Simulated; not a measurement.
# The band structure of 1T-GeF₂ monolayer

1T-GeF₂ monolayer, with a = 3.603 Å in the plane. The bands below were computed with PBE (a plane-wave cutoff of 420 eV and 24 × 24 × 1 k-points). Zero is the top of the valence band.

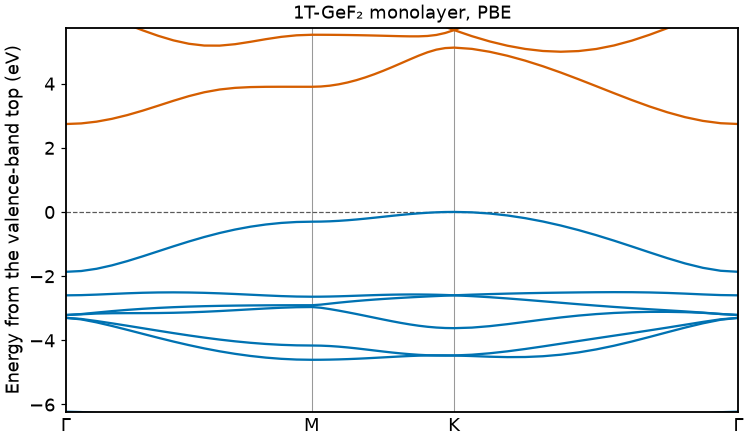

## Exercises

1. Where on the path does the valence band peak?
2. Where is the bottom of the conduction band?
3. Is the gap on this path direct, and how large is it?

## Answers

1. At K.
2. At Γ.
3. Indirect, 2.74 eV; the smallest vertical gap is 4.20 eV.

PBE as a rule gives too small a gap, so the measured one is probably larger. The run leaves out spin–orbit coupling, which splits some of these bands by up to a few tenths of an eV.

The run (SCF, bands and DOS, PBE-D3(BJ), GeF2, 3 atoms, k-mesh 24×24×1, cutoff 420 eV) took 14 s on 2 threads of Arm Neoverse V2, shared host.
